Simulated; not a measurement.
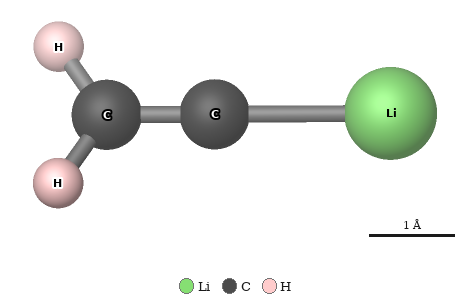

*The starting structure (ball-and-stick view, seen at an oblique angle). Sticks mark near contacts.*

Bond lengths as drawn: C–C 1.28 Å, C–H 1.10 to 1.11 Å and C–Li 2.09 Å.

## C2H2Li (charge +1): molecular dynamics (part 1 of 3)

System: C2H2Li, charge +1.
Method: RKS r2SCAN-D4/def2-SVP.

It belongs to a series of runs on one base structure; here: dynamics from the start.

Input file:
```yaml
crystal:
  periodic: [false, false, false]
  atoms:
    - { symbol: Li, position_ang: [-2.443668, 0.674236, -0.859137] }
    - { symbol: C, position_ang: [-0.531828, 0.145488, -0.186211] }
    - { symbol: C, position_ang: [0.64144, -0.177854, 0.22571] }
    - { symbol: H, position_ang: [0.91114, -1.228938, 0.434034] }
    - { symbol: H, position_ang: [1.422916, 0.587069, 0.385594] }
total_charge: 1
basis:
  gaussian: { orbitals: def2-SVP }
hamiltonian:
  xc: r2scan
  dispersion: d4
md:
  timestep: 0.5
  n_steps: 150
  ensemble: nve
  temperature: 100.0
  initial_velocities: maxwell_boltzmann
  seed: 81469
  masses: [{ species: H, mass: 10.0 }]
```

Run on 1 thread of Intel Xeon @ 2.50GHz (Skylake/Cascade Lake), 12 GiB of memory available, shared host.

Launched with:
```bash
dft run input.yaml --threads 1 --pin off --max-ram 2048MiB --backend cpu --events-out ev --progress --plain --runs-dir out
```

Output:
```
Engine: dft, x86_64-unknown-linux-gnu
Functional definition: r2SCAN
  parameter k0 = 0.174
  parameter k1 = 0.065
  parameter a1 = 4.9479
  exchange = r2scan_x(k0 = k0, k1 = k1, a1 = a1)
  correlation = r2scan_c
568 factors; their error is unknown
mean field evaluation 1: about -2290.3459 eV, gradient 5.5e1 eV
mean field evaluation 2: about -2288.4402 eV, gradient 6.0e1 eV
mean field evaluation 4: about -2298.7844 eV, gradient 6.3e0 eV
mean field evaluation 8: about -2298.8650 eV, gradient 3.2e-2 eV
mean field -2298.86496115 eV, -84.4817290956 hartree, gradient 3.9e-6 eV, S^2 0.000000; 0 other end points of the search recorded, 0 dependent functions left out
the calculation of the forces begins
reference -2298.86497214 eV, -84.4817294995 hartree; 8, 8 occupied and 39, 39 virtual orbitals, 568 factors
md step     0: t =     0.00 fs  T =   100.0 K  F+E_penalty+E_count = -2298.87425105 eV  E_kin = 0.038778 eV  conserved = -2298.83547305 eV  (24 SCF iters)
these checks for a lower state are left out or cut short: starts, cluster_reference, orbital_swaps, neighbouring_geometries, increment
568 factors; their error is unknown
mean field evaluation 16: about -2298.8955 eV, gradient 2.4e-1 eV
mean field -2298.86449907 eV, -84.4817121144 hartree, gradient 1.1e-5 eV, S^2 0.000000; 0 other end points of the search recorded, 0 dependent functions left out
the calculation of the forces begins
reference -2298.86451006 eV, -84.4817125185 hartree; 8, 8 occupied and 39, 39 virtual orbitals, 568 factors
md step     1: t =     0.50 fs  T =    98.8 K  F+E_penalty+E_count = -2298.87378890 eV  E_kin = 0.038320 eV  conserved = -2298.83546880 eV  (30 SCF iters)
[... from here on the SCF iterations and repeated set-up lines of each step are left out, up to the last step ...]
md step     2: t =     1.00 fs  T =    95.4 K  F+E_penalty+E_count = -2298.87246619 eV  E_kin = 0.037005 eV  conserved = -2298.83546099 eV  (30 SCF iters)
md step     3: t =     1.50 fs  T =    90.1 K  F+E_penalty+E_count = -2298.87039918 eV  E_kin = 0.034949 eV  conserved = -2298.83545044 eV  (30 SCF iters)
md step     4: t =     2.00 fs  T =    83.3 K  F+E_penalty+E_count = -2298.86774873 eV  E_kin = 0.032311 eV  conserved = -2298.83543813 eV  (22 SCF iters)
md step     5: t =     2.50 fs  T =    75.5 K  F+E_penalty+E_count = -2298.86470485 eV  E_kin = 0.029280 eV  conserved = -2298.83542511 eV  (21 SCF iters)
md step     6: t =     3.00 fs  T =    67.2 K  F+E_penalty+E_count = -2298.86147019 eV  E_kin = 0.026058 eV  conserved = -2298.83541237 eV  (22 SCF iters)
md step     7: t =     3.50 fs  T =    58.9 K  F+E_penalty+E_count = -2298.85824416 eV  E_kin = 0.022843 eV  conserved = -2298.83540080 eV  (21 SCF iters)
md step     8: t =     4.00 fs  T =    51.1 K  F+E_penalty+E_count = -2298.85520886 eV  E_kin = 0.019818 eV  conserved = -2298.83539107 eV  (21 SCF iters)
md step     9: t =     4.50 fs  T =    44.2 K  F+E_penalty+E_count = -2298.85251804 eV  E_kin = 0.017134 eV  conserved = -2298.83538363 eV  (22 SCF iters)
md step    10: t =     5.00 fs  T =    38.5 K  F+E_penalty+E_count = -2298.85028971 eV  E_kin = 0.014911 eV  conserved = -2298.83537869 eV  (22 SCF iters)
md step    11: t =     5.50 fs  T =    34.1 K  F+E_penalty+E_count = -2298.84860254 eV  E_kin = 0.013226 eV  conserved = -2298.83537623 eV  (22 SCF iters)
md step    12: t =     6.00 fs  T =    31.3 K  F+E_penalty+E_count = -2298.84749591 eV  E_kin = 0.012120 eV  conserved = -2298.83537606 eV  (21 SCF iters)
md step    13: t =     6.50 fs  T =    29.9 K  F+E_penalty+E_count = -2298.84697291 eV  E_kin = 0.011595 eV  conserved = -2298.83537782 eV  (22 SCF iters)
md step    14: t =     7.00 fs  T =    30.0 K  F+E_penalty+E_count = -2298.84700568 eV  E_kin = 0.011625 eV  conserved = -2298.83538110 eV  (22 SCF iters)
md step    15: t =     7.50 fs  T =    31.3 K  F+E_penalty+E_count = -2298.84754194 eV  E_kin = 0.012156 eV  conserved = -2298.83538547 eV  (22 SCF iters)
md step    16: t =     8.00 fs  T =    33.8 K  F+E_penalty+E_count = -2298.84851188 eV  E_kin = 0.013121 eV  conserved = -2298.83539052 eV  (22 SCF iters)
md step    17: t =     8.50 fs  T =    37.2 K  F+E_penalty+E_count = -2298.84983478 eV  E_kin = 0.014439 eV  conserved = -2298.83539589 eV  (23 SCF iters)
md step    18: t =     9.00 fs  T =    41.3 K  F+E_penalty+E_count = -2298.85142466 eV  E_kin = 0.016023 eV  conserved = -2298.83540133 eV  (22 SCF iters)
md step    19: t =     9.50 fs  T =    45.9 K  F+E_penalty+E_count = -2298.85319473 eV  E_kin = 0.017788 eV  conserved = -2298.83540663 eV  (23 SCF iters)
md step    20: t =    10.00 fs  T =    50.7 K  F+E_penalty+E_count = -2298.85506076 eV  E_kin = 0.019649 eV  conserved = -2298.83541166 eV  (26 SCF iters)
md step    21: t =    10.50 fs  T =    55.5 K  F+E_penalty+E_count = -2298.85694321 eV  E_kin = 0.021527 eV  conserved = -2298.83541635 eV  (23 SCF iters)
md step    22: t =    11.00 fs  T =    60.2 K  F+E_penalty+E_count = -2298.85876865 eV  E_kin = 0.023348 eV  conserved = -2298.83542064 eV  (23 SCF iters)
md step    23: t =    11.50 fs  T =    64.6 K  F+E_penalty+E_count = -2298.86047067 eV  E_kin = 0.025046 eV  conserved = -2298.83542448 eV  (21 SCF iters)
md step    24: t =    12.00 fs  T =    68.5 K  F+E_penalty+E_count = -2298.86199055 eV  E_kin = 0.026563 eV  conserved = -2298.83542783 eV  (30 SCF iters)
md step    25: t =    12.50 fs  T =    71.8 K  F+E_penalty+E_count = -2298.86327798 eV  E_kin = 0.027847 eV  conserved = -2298.83543064 eV  (30 SCF iters)
md step    26: t =    13.00 fs  T =    74.4 K  F+E_penalty+E_count = -2298.86429184 eV  E_kin = 0.028859 eV  conserved = -2298.83543282 eV  (30 SCF iters)
md step    27: t =    13.50 fs  T =    76.2 K  F+E_penalty+E_count = -2298.86500127 eV  E_kin = 0.029567 eV  conserved = -2298.83543430 eV  (30 SCF iters)
md step    28: t =    14.00 fs  T =    77.2 K  F+E_penalty+E_count = -2298.86538669 eV  E_kin = 0.029952 eV  conserved = -2298.83543500 eV  (30 SCF iters)
md step    29: t =    14.50 fs  T =    77.4 K  F+E_penalty+E_count = -2298.86544088 eV  E_kin = 0.030006 eV  conserved = -2298.83543486 eV  (30 SCF iters)
md step    30: t =    15.00 fs  T =    76.7 K  F+E_penalty+E_count = -2298.86516984 eV  E_kin = 0.029736 eV  conserved = -2298.83543384 eV  (30 SCF iters)
md step    31: t =    15.50 fs  T =    75.2 K  F+E_penalty+E_count = -2298.86459331 eV  E_kin = 0.029161 eV  conserved = -2298.83543194 eV  (30 SCF iters)
md step    32: t =    16.00 fs  T =    73.0 K  F+E_penalty+E_count = -2298.86374482 eV  E_kin = 0.028316 eV  conserved = -2298.83542918 eV  (30 SCF iters)
md step    33: t =    16.50 fs  T =    70.3 K  F+E_penalty+E_count = -2298.86267114 eV  E_kin = 0.027245 eV  conserved = -2298.83542565 eV  (29 SCF iters)
md step    34: t =    17.00 fs  T =    67.1 K  F+E_penalty+E_count = -2298.86143113 eV  E_kin = 0.026010 eV  conserved = -2298.83542145 eV  (30 SCF iters)
md step    35: t =    17.50 fs  T =    63.6 K  F+E_penalty+E_count = -2298.86009377 eV  E_kin = 0.024677 eV  conserved = -2298.83541677 eV  (30 SCF iters)
md step    36: t =    18.00 fs  T =    60.1 K  F+E_penalty+E_count = -2298.85873551 eV  E_kin = 0.023324 eV  conserved = -2298.83541182 eV  (30 SCF iters)
md step    37: t =    18.50 fs  T =    56.8 K  F+E_penalty+E_count = -2298.85743674 eV  E_kin = 0.022030 eV  conserved = -2298.83540688 eV  (30 SCF iters)
md step    38: t =    19.00 fs  T =    53.8 K  F+E_penalty+E_count = -2298.85627735 eV  E_kin = 0.020875 eV  conserved = -2298.83540229 eV  (30 SCF iters)
md step    39: t =    19.50 fs  T =    51.4 K  F+E_penalty+E_count = -2298.85533149 eV  E_kin = 0.019933 eV  conserved = -2298.83539842 eV  (26 SCF iters)
md step    40: t =    20.00 fs  T =    49.7 K  F+E_penalty+E_count = -2298.85466165 eV  E_kin = 0.019266 eV  conserved = -2298.83539566 eV  (29 SCF iters)
md step    41: t =    20.50 fs  T =    48.8 K  F+E_penalty+E_count = -2298.85431239 eV  E_kin = 0.018918 eV  conserved = -2298.83539439 eV  (30 SCF iters)
md step    42: t =    21.00 fs  T =    48.8 K  F+E_penalty+E_count = -2298.85430433 eV  E_kin = 0.018909 eV  conserved = -2298.83539494 eV  (22 SCF iters)
md step    43: t =    21.50 fs  T =    49.6 K  F+E_penalty+E_count = -2298.85462924 eV  E_kin = 0.019232 eV  conserved = -2298.83539750 eV  (22 SCF iters)
md step    44: t =    22.00 fs  T =    51.2 K  F+E_penalty+E_count = -2298.85524721 eV  E_kin = 0.019845 eV  conserved = -2298.83540205 eV  (21 SCF iters)
md step    45: t =    22.50 fs  T =    53.3 K  F+E_penalty+E_count = -2298.85608679 eV  E_kin = 0.020678 eV  conserved = -2298.83540836 eV  (22 SCF iters)
md step    46: t =    23.00 fs  T =    55.8 K  F+E_penalty+E_count = -2298.85704892 eV  E_kin = 0.021633 eV  conserved = -2298.83541593 eV  (22 SCF iters)
md step    47: t =    23.50 fs  T =    58.3 K  F+E_penalty+E_count = -2298.85801496 eV  E_kin = 0.022591 eV  conserved = -2298.83542403 eV  (22 SCF iters)
md step    48: t =    24.00 fs  T =    60.4 K  F+E_penalty+E_count = -2298.85885838 eV  E_kin = 0.023427 eV  conserved = -2298.83543174 eV  (23 SCF iters)
md step    49: t =    24.50 fs  T =    61.9 K  F+E_penalty+E_count = -2298.85945921 eV  E_kin = 0.024021 eV  conserved = -2298.83543807 eV  (22 SCF iters)
md step    50: t =    25.00 fs  T =    62.6 K  F+E_penalty+E_count = -2298.85971943 eV  E_kin = 0.024277 eV  conserved = -2298.83544211 eV  (23 SCF iters)
md step    51: t =    25.50 fs  T =    62.2 K  F+E_penalty+E_count = -2298.85957731 eV  E_kin = 0.024134 eV  conserved = -2298.83544315 eV  (23 SCF iters)
md step    52: t =    26.00 fs  T =    60.8 K  F+E_penalty+E_count = -2298.85901829 eV  E_kin = 0.023577 eV  conserved = -2298.83544082 eV  (23 SCF iters)
md step    53: t =    26.50 fs  T =    58.4 K  F+E_penalty+E_count = -2298.85808069 eV  E_kin = 0.022646 eV  conserved = -2298.83543518 eV  (22 SCF iters)
md step    54: t =    27.00 fs  T =    55.3 K  F+E_penalty+E_count = -2298.85685478 eV  E_kin = 0.021428 eV  conserved = -2298.83542673 eV  (23 SCF iters)
md step    55: t =    27.50 fs  T =    51.7 K  F+E_penalty+E_count = -2298.85547488 eV  E_kin = 0.020059 eV  conserved = -2298.83541636 eV  (22 SCF iters)
md step    56: t =    28.00 fs  T =    48.2 K  F+E_penalty+E_count = -2298.85410517 eV  E_kin = 0.018700 eV  conserved = -2298.83540528 eV  (21 SCF iters)
md step    57: t =    28.50 fs  T =    45.2 K  F+E_penalty+E_count = -2298.85292094 eV  E_kin = 0.017526 eV  conserved = -2298.83539481 eV  (22 SCF iters)
md step    58: t =    29.00 fs  T =    43.1 K  F+E_penalty+E_count = -2298.85208754 eV  E_kin = 0.016701 eV  conserved = -2298.83538627 eV  (21 SCF iters)
md step    59: t =    29.50 fs  T =    42.2 K  F+E_penalty+E_count = -2298.85173996 eV  E_kin = 0.016359 eV  conserved = -2298.83538073 eV  (22 SCF iters)
md step    60: t =    30.00 fs  T =    42.8 K  F+E_penalty+E_count = -2298.85196562 eV  E_kin = 0.016587 eV  conserved = -2298.83537893 eV  (22 SCF iters)
md step    61: t =    30.50 fs  T =    44.9 K  F+E_penalty+E_count = -2298.85279282 eV  E_kin = 0.017412 eV  conserved = -2298.83538113 eV  (21 SCF iters)
md step    62: t =    31.00 fs  T =    48.5 K  F+E_penalty+E_count = -2298.85418615 eV  E_kin = 0.018799 eV  conserved = -2298.83538716 eV  (25 SCF iters)
md step    63: t =    31.50 fs  T =    53.3 K  F+E_penalty+E_count = -2298.85604934 eV  E_kin = 0.020653 eV  conserved = -2298.83539636 eV  (21 SCF iters)
md step    64: t =    32.00 fs  T =    58.9 K  F+E_penalty+E_count = -2298.85823509 eV  E_kin = 0.022827 eV  conserved = -2298.83540777 eV  (23 SCF iters)
md step    65: t =    32.50 fs  T =    64.8 K  F+E_penalty+E_count = -2298.86056028 eV  E_kin = 0.025140 eV  conserved = -2298.83542019 eV  (22 SCF iters)
md step    66: t =    33.00 fs  T =    70.6 K  F+E_penalty+E_count = -2298.86282468 eV  E_kin = 0.027392 eV  conserved = -2298.83543238 eV  (22 SCF iters)
md step    67: t =    33.50 fs  T =    75.8 K  F+E_penalty+E_count = -2298.86483075 eV  E_kin = 0.029388 eV  conserved = -2298.83544316 eV  (22 SCF iters)
md step    68: t =    34.00 fs  T =    79.8 K  F+E_penalty+E_count = -2298.86640231 eV  E_kin = 0.030951 eV  conserved = -2298.83545155 eV  (21 SCF iters)
md step    69: t =    34.50 fs  T =    82.4 K  F+E_penalty+E_count = -2298.86740013 eV  E_kin = 0.031943 eV  conserved = -2298.83545687 eV  (21 SCF iters)
md step    70: t =    35.00 fs  T =    83.2 K  F+E_penalty+E_count = -2298.86773310 eV  E_kin = 0.032274 eV  conserved = -2298.83545878 eV  (30 SCF iters)
md step    71: t =    35.50 fs  T =    82.3 K  F+E_penalty+E_count = -2298.86736409 eV  E_kin = 0.031907 eV  conserved = -2298.83545727 eV  (30 SCF iters)
md step    72: t =    36.00 fs  T =    79.6 K  F+E_penalty+E_count = -2298.86631040 eV  E_kin = 0.030858 eV  conserved = -2298.83545264 eV  (30 SCF iters)
md step    73: t =    36.50 fs  T =    75.3 K  F+E_penalty+E_count = -2298.86463925 eV  E_kin = 0.029194 eV  conserved = -2298.83544546 eV  (22 SCF iters)
md step    74: t =    37.00 fs  T =    69.7 K  F+E_penalty+E_count = -2298.86245927 eV  E_kin = 0.027023 eV  conserved = -2298.83543644 eV  (23 SCF iters)
md step    75: t =    37.50 fs  T =    63.1 K  F+E_penalty+E_count = -2298.85990906 eV  E_kin = 0.024483 eV  conserved = -2298.83542641 eV  (23 SCF iters)
md step    76: t =    38.00 fs  T =    56.0 K  F+E_penalty+E_count = -2298.85714446 eV  E_kin = 0.021728 eV  conserved = -2298.83541617 eV  (22 SCF iters)
md step    77: t =    38.50 fs  T =    48.8 K  F+E_penalty+E_count = -2298.85432576 eV  E_kin = 0.018919 eV  conserved = -2298.83540643 eV  (22 SCF iters)
md step    78: t =    39.00 fs  T =    41.8 K  F+E_penalty+E_count = -2298.85160611 eV  E_kin = 0.016208 eV  conserved = -2298.83539779 eV  (23 SCF iters)
md step    79: t =    39.50 fs  T =    35.4 K  F+E_penalty+E_count = -2298.84912217 eV  E_kin = 0.013732 eV  conserved = -2298.83539064 eV  (22 SCF iters)
md step    80: t =    40.00 fs  T =    29.9 K  F+E_penalty+E_count = -2298.84698743 eV  E_kin = 0.011602 eV  conserved = -2298.83538521 eV  (21 SCF iters)
md step    81: t =    40.50 fs  T =    25.5 K  F+E_penalty+E_count = -2298.84528845 eV  E_kin = 0.009907 eV  conserved = -2298.83538155 eV  (21 SCF iters)
md step    82: t =    41.00 fs  T =    22.4 K  F+E_penalty+E_count = -2298.84408388 eV  E_kin = 0.008704 eV  conserved = -2298.83537958 eV  (22 SCF iters)
md step    83: t =    41.50 fs  T =    20.7 K  F+E_penalty+E_count = -2298.84340552 eV  E_kin = 0.008026 eV  conserved = -2298.83537911 eV  (22 SCF iters)
md step    84: t =    42.00 fs  T =    20.3 K  F+E_penalty+E_count = -2298.84326095 eV  E_kin = 0.007881 eV  conserved = -2298.83537994 eV  (24 SCF iters)
md step    85: t =    42.50 fs  T =    21.3 K  F+E_penalty+E_count = -2298.84363689 eV  E_kin = 0.008255 eV  conserved = -2298.83538186 eV  (22 SCF iters)
md step    86: t =    43.00 fs  T =    23.5 K  F+E_penalty+E_count = -2298.84450257 eV  E_kin = 0.009118 eV  conserved = -2298.83538469 eV  (21 SCF iters)
md step    87: t =    43.50 fs  T =    26.9 K  F+E_penalty+E_count = -2298.84581275 eV  E_kin = 0.010424 eV  conserved = -2298.83538828 eV  (22 SCF iters)
md step    88: t =    44.00 fs  T =    31.2 K  F+E_penalty+E_count = -2298.84751002 eV  E_kin = 0.012117 eV  conserved = -2298.83539254 eV  (22 SCF iters)
md step    89: t =    44.50 fs  T =    36.4 K  F+E_penalty+E_count = -2298.84952643 eV  E_kin = 0.014129 eV  conserved = -2298.83539742 eV  (22 SCF iters)
md step    90: t =    45.00 fs  T =    42.2 K  F+E_penalty+E_count = -2298.85178464 eV  E_kin = 0.016382 eV  conserved = -2298.83540287 eV  (22 SCF iters)
md step    91: t =    45.50 fs  T =    48.5 K  F+E_penalty+E_count = -2298.85419882 eV  E_kin = 0.018790 eV  conserved = -2298.83540882 eV  (22 SCF iters)
md step    92: t =    46.00 fs  T =    54.8 K  F+E_penalty+E_count = -2298.85667582 eV  E_kin = 0.021261 eV  conserved = -2298.83541517 eV  (22 SCF iters)
```

Run time: the r2SCAN-D4/def2-SVP dynamics run behind this (5 atoms in its input) needed 5.2 min (wall time) on one thread of Intel Xeon Platinum 8259CL (Skylake/Cascade Lake). The machine was shared with other jobs. The program was a development build.
